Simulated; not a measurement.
```xyz
5
Lattice="3.3809 0.0000 0.0000 -1.6904 2.9279 0.0000 0.0000 0.0000 10.7369" Properties=species:S:1:pos:R:3 pbc="T T T"
Zn    1.6904    0.9760    7.0404
Tl    0.0000    0.0000    0.2773
Tl    0.0000    1.9520    3.4707
O     1.6904    0.9760    1.8763
O     0.0000    0.0000    7.0536
```

Space group P3m1; a structure generated by program, which may or may not match a known phase.

All numbers below come from an electronic-structure code, DFT PBE, scalar-relativistic, plane waves, PAW.

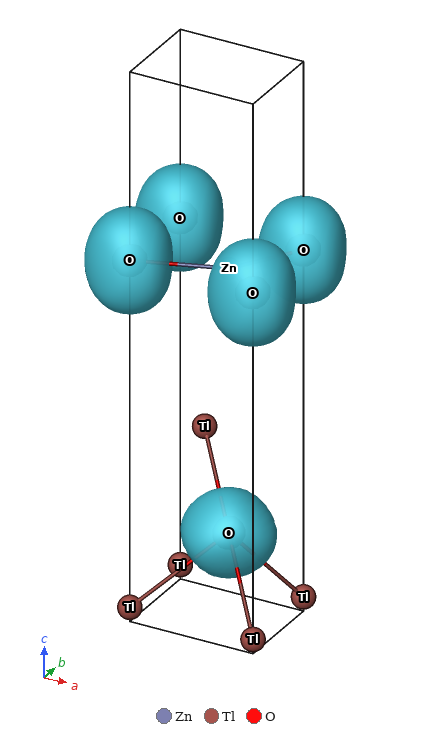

Tl$_{2}$ZnO$_{2}$. Isosurface of the ELF at 0.65 (cyan), seen slightly off an axis. Only the valence region is drawn (cores and ρ < 0.01 e/Å³ removed). Sticks mark near contacts.

In a PAW calculation such maps are meaningful between the atoms, not at the nuclei.

**Where are the electrons localised?**

The surface consists of two regions wrapped around O (the valence shell of each), counted in one cell of 5 atoms. Any copies at cell faces, edges or corners count once.

Values along some short contacts:
Zn–O (1.95 Å): the ELF peaks at about 0.85 in the valence shell of O, 0.6 Å from its nucleus, and is about 0.25 at the midpoint: no shared electron pair shows on this line. Tl–O (2.52 Å): the ELF is about 0.15 at the midpoint; no shared electron pair shows on this line.

The PBE single point behind this (5 atoms in its input) took 3.8 min of wall time on one thread of Intel Xeon at 2.5 GHz (Skylake/Cascade Lake), with a peak memory of 0.72 GiB. Command: `dft run input.yaml --threads 1 --pin off --max-ram 2560MiB --backend cpu --events-out ev --progress --plain --runs-dir out`. The host was shared with other jobs. The program was a development build.
